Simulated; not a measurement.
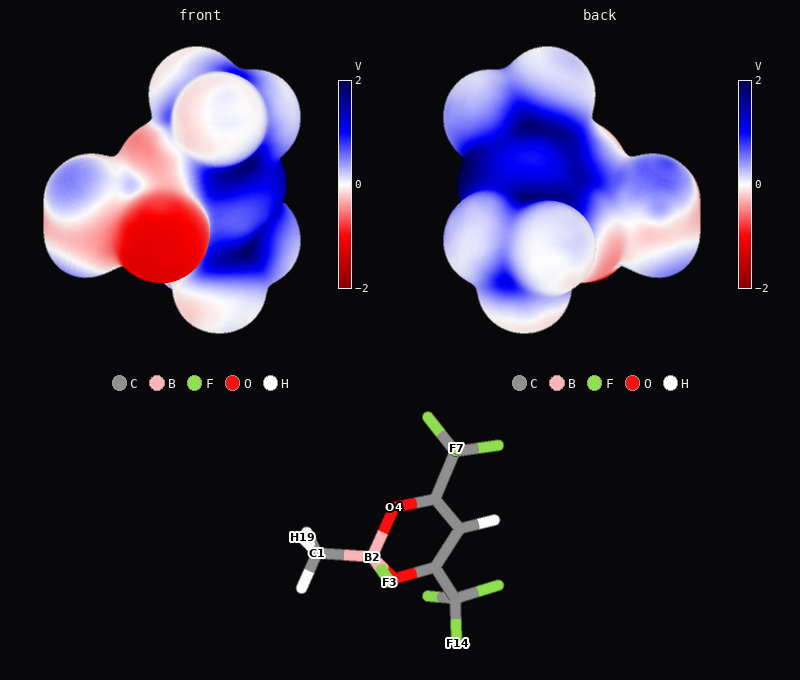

The picture shows: C6H4BF7O2 (SMILES C[B-]1(F)OC(C(F)(F)F)=CC(C(F)(F)F)=[O+]1). The electrostatic potential painted on the density surface at 0.002 e/bohr³, seen from the front and from behind; the colour scale runs from red (negative) to blue (positive). The bare structure is drawn below in the same view.

Geometry: PBE0-D4/def2-TZVP.

These are results of RKS PBE0-D4/def2-TZVPP, not measurements.

Input file:

```
crystal:
  periodic: [false, false, false]
  atoms:
    - {symbol: C, position_ang: [-0.331750, -0.003444, 2.860585]}
    - {symbol: B, position_ang: [0.409687, 0.238856, 1.496279]}
    - {symbol: F, position_ang: [1.672302, 0.758936, 1.523829]}
    - {symbol: O, position_ang: [-0.410956, 1.191278, 0.584201]}
    - {symbol: C, position_ang: [-0.378406, 1.083112, -0.672541]}
    - {symbol: C, position_ang: [-1.031540, 2.251240, -1.413803]}
    - {symbol: F, position_ang: [-0.437049, 3.390100, -1.083969]}
    - {symbol: F, position_ang: [-0.942152, 2.094945, -2.732461]}
    - {symbol: F, position_ang: [-2.317180, 2.330317, -1.086319]}
    - {symbol: C, position_ang: [0.135451, -0.004167, -1.358123]}
    - {symbol: C, position_ang: [0.510907, -1.081184, -0.573709]}
    - {symbol: C, position_ang: [0.889717, -2.424498, -1.200277]}
    - {symbol: F, position_ang: [0.019851, -3.357256, -0.826571]}
    - {symbol: F, position_ang: [2.101494, -2.787896, -0.801849]}
    - {symbol: F, position_ang: [0.885887, -2.353965, -2.529293]}
    - {symbol: O, position_ang: [0.523363, -1.082594, 0.688039]}
    - {symbol: H, position_ang: [0.238605, -0.694281, 3.486486]}
    - {symbol: H, position_ang: [-1.332744, -0.420875, 2.727075]}
    - {symbol: H, position_ang: [-0.430840, 0.934844, 3.412049]}
    - {symbol: H, position_ang: [0.133753, -0.053968, -2.433425]}
basis:
  gaussian: {orbitals: def2-TZVPP}
hamiltonian: {xc: pbe0, dispersion: d4}
output: {orbitals: {seedname: orbitals}}
```

Run with:

```sh
dft run in.yaml --threads 11 --pin off --events-out ev --progress --plain --max-ram 174080MiB --backend cuda --devices 0, --max-vram 75GiB
```

Describe the electrostatic potential map.

Answer. The most negative region (about −1.2 V, or −28 kcal/mol for a unit charge) lies over F3, the most positive (about +1.9 V, or +44 kcal/mol for a unit charge) over H20.

Cost: the PBE0-D4/def2-TZVPP single point behind this (20 atoms in its input) took 7 s of wall time on one NVIDIA H100 GPU, with 11 threads of AMD EPYC 7R13. The host was shared, so the time is rough. The program was a development build.
